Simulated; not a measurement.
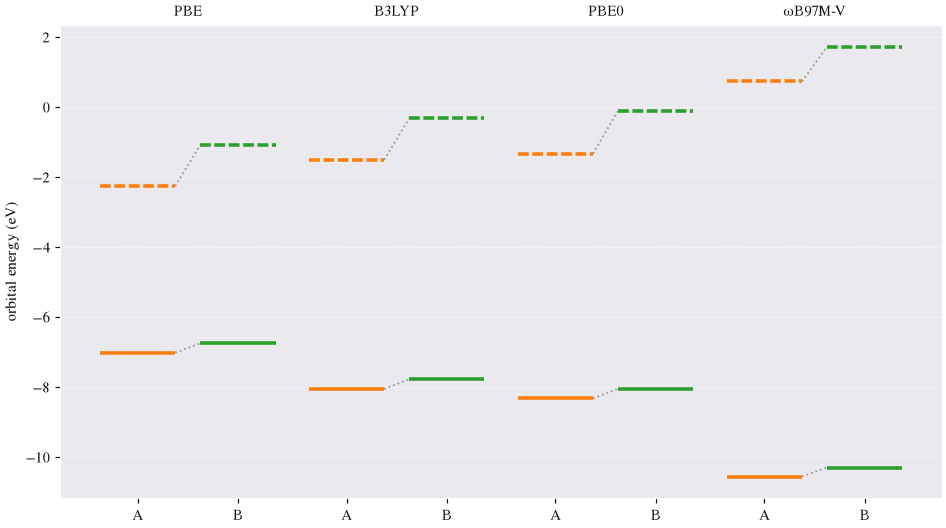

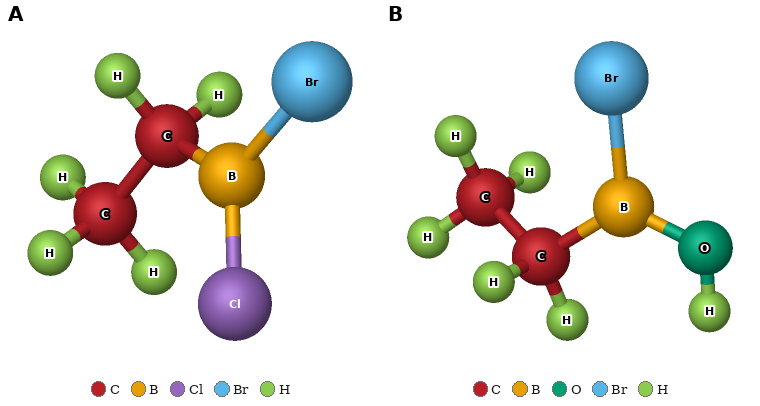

One change: A, C₂H₅BBrCl (SMILES CCB(Cl)Br), becomes B, C₂H₆BBrO (SMILES CCB(O)Br). Cl on B is replaced by OH. HOMO (solid) and LUMO (dashed) computed in def2-TZVPP at PBE0-D4/def2-TZVP geometries, both minima by their frequencies, gas phase. Empty levels above zero depend strongly on the basis.

**What does the change do to HOMO and LUMO?**

PBE: the HOMO rises by 0.27 eV, the LUMO rises by 1.18 eV, and the separation goes from 4.76 to 5.67 eV. B3LYP: the HOMO rises by 0.28 eV, the LUMO rises by 1.19 eV, and the separation goes from 6.55 to 7.46 eV. PBE0: the HOMO rises by 0.28 eV, the LUMO rises by 1.23 eV, and the separation goes from 6.99 to 7.95 eV. ωB97M-V: the HOMO rises by 0.26 eV, the LUMO rises by 0.99 eV, and the separation goes from 11.29 to 12.02 eV.

**Do the functionals agree on the effect?**

They agree on the direction for both levels; the HOMO shift lies between 0.26 and 0.28 eV and the LUMO shift between 0.99 and 1.23 eV, while the separations themselves differ by up to 6.5 eV between functionals.

Known limits of this run: one conformer of each flexible molecule.
